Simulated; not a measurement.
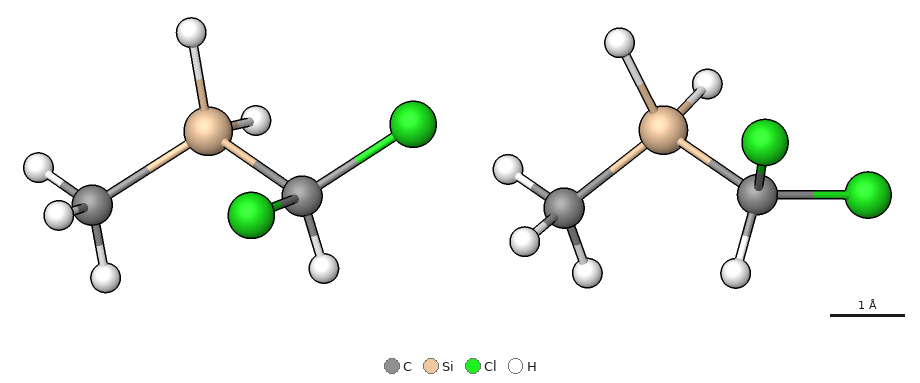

Two geometries of C2H6Cl2Si, drawn at one scale. One is the start of a relaxation, the other its converged end. Style: ball-and-stick. Shown from a free direction.

Computed with an electronic-structure code, RKS PBE0/def2-mTZVP. (no spin polarisation; force threshold 0.015 eV/Å; at most 40 steps)

> Which geometry has the lower energy?

The left one is the relaxed one. The run was meant to prepare an end point of a later path (torsion) calculation, from a guessed geometry; whether the relaxed structure still is that end point isn't judged here. The largest move after the best rigid fit is that of a Cl atom, 1.23 Å. By element the largest moves are Cl 1.23 Å, H 0.89 Å, Si 0.24 Å, C 0.23 Å. Among the contacts that change: C–Cl 1.687 → 1.795 Å, C–Si 1.785 → 1.870 Å, C–Si 1.848 → 1.909 Å, C–H 1.141 → 1.093 Å. Bond angles that change, for instance: H–Si–H 103.0° → 109.9°, C–Si–H 112.1° → 106.4°, Si–C–H 109.1° → 113.8°. Among other motions, groups turn about C–Si by about 60°. The energy falls by 12.8 kcal/mol in 14 accepted moves (15 points after the start). Largest force component: 3 eV/Å at the start, 0.0093 eV/Å at the end. The line search rejected the trial step at point 12 of the run, counted from 0. Cost: 26 s on 2 threads of AMD EPYC 9R45 96-Core Processor (Zen 5), on a shared host, peak memory 0.32 GiB.
